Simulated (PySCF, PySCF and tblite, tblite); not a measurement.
# C₅H₈O: conformers and averaged spectra, part 4 of 4

PySCF and tblite. Atoms count from 0. The steps go on from the part before.

## Step 19: Boltzmann average: properties at PBE0/pcSseg-1

The job: settings as JSON, then the geometry in Å.

```
{"job": {"study": "conf", "smiles": "C#C[C@H](C)CO", "search": {"seed": 6853, "n_embed": 90, "ff_keep": 18, "window": 3.0, "nmax": 5, "temps": [180, 230, 298.15, 330, 400], "t_ref": 298.15, "order": 0.001}, "level": {"nmr": {"xc": "PBE0", "basis": "pcSseg-1"}, "j": {"xc": "B3LYP", "basis": {"default": "6-31G*", "H": "pcJ-1"}, "nuclei": ["H", "F", "P", "Si", "B"]}, "uv": {"xc": "CAM-B3LYP", "basis": "def2-SVPD", "nstates": 6, "ntriplets": 0}}, "kind": "conf"}, "charge": 0, "multiplicity": 1}
C      2.235125    -0.765381     0.657999
C      1.299925    -0.324380     0.054626
C      0.106515     0.174406    -0.607395
C     -0.271500     1.550996    -0.055424
C     -1.040381    -0.836625    -0.401864
O     -1.353643    -1.040301     0.951596
H      3.084379    -1.131219     1.153543
H      0.308109     0.249211    -1.682525
H     -1.105134     1.961933    -0.620252
H      0.572062     2.234181    -0.122888
H     -0.568813     1.462886     0.987165
H     -1.954280    -0.457406    -0.865569
H     -0.771324    -1.790199    -0.882556
H     -0.541717    -1.288575     1.411378
```

Standard output:

```text
conformer  sym    E(xTB)   E(DFT)   G(298.15 K)  weight  dipole/D
    1     C1      0.000    0.269    0.209   0.3603    1.506
    2     C1      0.207    0.000    0.000   0.5128    1.319
    3     C1      0.826    1.467    1.328   0.0546    1.265
    4     C1      1.002    1.732    1.618   0.0334    1.577
    5     C1      1.965    1.822    1.527   0.0389    1.444

mean shielding (ppm) by class
class atoms           180 K      230 K   298.15 K      330 K      400 K
  0 C  0            109.694    109.732    109.784    109.808    109.854
  1 C  1             94.887     94.916     94.993     95.034      95.12
  2 C  2            154.967     154.94    154.934    154.939    154.955
  3 C  3            167.882    167.866    167.821    167.797    167.744
  4 C  4            116.008    115.825    115.624    115.546    115.404
  5 O  5            309.581    308.484    307.303    306.852    306.041
  6 H  6             30.168      30.17     30.175     30.176     30.181
  7 H  7             29.192     29.191     29.192     29.194     29.196
  8 H  8,9,10        30.431     30.438     30.442     30.443     30.443
  9 H  11            28.116     28.086     28.042     28.022     27.983
 10 H  12            27.755     27.784     27.819     27.833     27.861
 11 H  13            30.494      30.52      30.57     30.596     30.648
```

Wall time 4.4 min (1 thread of Arm Neoverse V1, shared host). This counts the runs that the step sums up.

The search (ETKDG and KDG, MMFF94s, GFN2-xTB) embedded 90 structures, kept 8 distinct ones after the force field and 8 after xTB; 5 were carried on (window 3.0 kcal/mol at the search's own energies). Energies: PBE0/pcSseg-1 with D3(BJ).

The conformers at 298 K:

```csv
no.,group,mirror pair,ΔE xTB,ΔE DFT,ΔG,weight (%),μ (D),C3–C2–C4–O5 (°),C2–C4–O5–H13 (°),"A, B, C (GHz)"
1,C1,no,0.00,0.27,0.21,36.0,1.51,175,56,"4.09, 3.29, 1.96"
2,C1,no,0.21,0.00,0.00,51.3,1.32,-61,-54,"4.57, 3.05, 2.25"
3,C1,no,0.83,1.47,1.33,5.5,1.26,63,61,"6.76, 2.24, 1.80"
4,C1,no,1.00,1.73,1.62,3.3,1.58,66,-63,"6.71, 2.25, 1.79"
5,C1,no,1.97,1.82,1.53,3.9,1.44,66,-179,"6.81, 2.25, 1.80"
```

Energies in kcal/mol. ΔG holds xTB vibrations and rotation, symmetry numbers and mirror pairs.

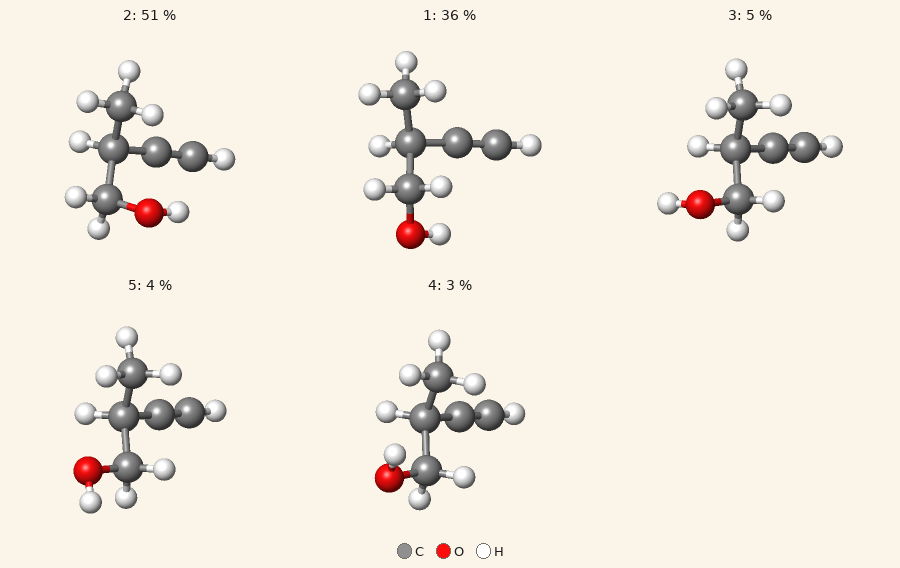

The conformers with their weights.

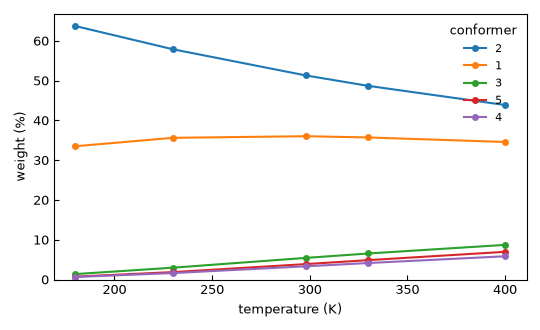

Weights against temperature.

Other ways of weighting, at the same temperature:

```csv
scheme,2,1,3,5,4,mean μ (D)
DFT free energy,51,36,5,4,3,1.40
"DFT energy, symmetry counted",55,35,5,3,3,1.39
DFT energy alone,55,35,5,3,3,1.39
"xTB energy, symmetry counted",32,46,11,2,8,1.42
xTB free energy,29,46,13,2,9,1.43
lowest conformer only,100,0,0,0,0,1.32
equal weights,20,20,20,20,20,1.42
conformers found from three starts alone,0,0,0,100,0,1.44
```

Shifts against references run at the same level (13C TMS 186.9, 1H TMS 31.72, 17O H2O 336.1 ppm of shielding), by class of atoms, at 298 K:

```csv
atoms,environment,no. 2,no. 1,no. 3,average
C1,alkyne carbon,91.8,92.7,90.1,91.9
C0,terminal alkyne carbon,77.4,77.0,76.8,77.1
C4,sp3 CH2 bonded to O,69.7,73.0,72.6,71.3
C2,propargylic sp3 CH,31.6,32.6,33.5,32.0
C3,methyl carbon,19.2,18.6,20.0,19.1
H12,hydrogen on an sp3 CH2 bonded to O,4.11,3.72,3.46,3.90
H11,hydrogen on an sp3 CH2 bonded to O,3.52,3.69,4.27,3.67
H7,hydrogen on a propargylic sp3 CH,2.48,2.63,2.16,2.52
H6,hydrogen on a terminal alkyne carbon,1.55,1.55,1.50,1.54
"H8, H9, H10",hydrogen on a methyl carbon,1.37,1.12,1.39,1.27
H13,hydrogen on an alcohol oxygen,1.14,1.47,-0.23,1.15
O5,alcohol oxygen,19.2,39.3,41.5,28.8
```

Couplings (Hz, B3LYP/6-31G*+pcJ-1; one pair named for each class), from conformers that hold 100 % of the weight:

```csv
pair,bonds,no. 2,no. 1,no. 3,average
H8–H9,2,-13.8,-13.9,-13.8,-13.8
H11–H12,2,-11.2,-10.9,-12.2,-11.1
H11–H13,3,15.6,1.0,1.7,9.1
H7–H8,3,7.4,7.3,6.9,7.3
H12–H13,3,0.7,15.7,16.1,7.0
H7–H11,3,2.2,10.3,3.3,5.2
H7–H12,3,2.6,4.3,10.8,4.2
H6–H7,4,-4.0,-3.9,-4.1,-4.0
H7–H13,4,-1.1,-0.3,0.5,-0.7
```

Effective distances for nuclear Overhauser effects, ⟨r⁻⁶⟩^(−1/6) over all pairs of two classes (Å): H11···H12 1.78; H12···H13 2.48; H7···H12 2.50; H11···H13 2.53; H7···H8 2.61; H7···H11 2.63; H8···H11 2.95; H7···H13 3.06.

Lowest and brightest singlet by conformer (CAM-B3LYP/def2-SVPD): no. 2 6.68 and 7.84 eV; no. 1 6.69 and 7.87 eV; no. 3 6.67 and 7.70 eV; no. 5 6.70 and 7.71 eV; no. 4 6.69 and 7.71 eV.

## Step 20: Results

The summary covers parts 1 to 4.

| quantity | value |
| --- | --- |
| conformers | 5; the first in weight is no. 2 (C1), 51 % at 298 K |
| root-mean-square dipole | 1.40 D |
| averaged 13C shifts (PBE0/pcSseg-1) | 91.9, 77.1, 71.3, 32.0, 19.1 ppm |
| averaged 1H shifts (PBE0/pcSseg-1) | 3.90, 3.67, 2.52, 1.54, 1.27, 1.15 ppm |

What this shows: At 298 K conformer 2 holds 51 % of the ensemble (64 % at 180 K, 44 % at 400 K). xTB puts no. 1 lowest, DFT no. 2. Among conformers over 5 %, H13 differs by 1.69 ppm, while the average moves by 0.15 ppm from 180 to 400 K. Among vicinal couplings, H12–H13 differs most between the conformers listed (0.7 for no. 2, 15.7 for no. 1, 16.1 for no. 3; average 7.0 Hz). Protons on O, N, S or Se exchange and bind to solvent, so their values hold for the lone molecule only.
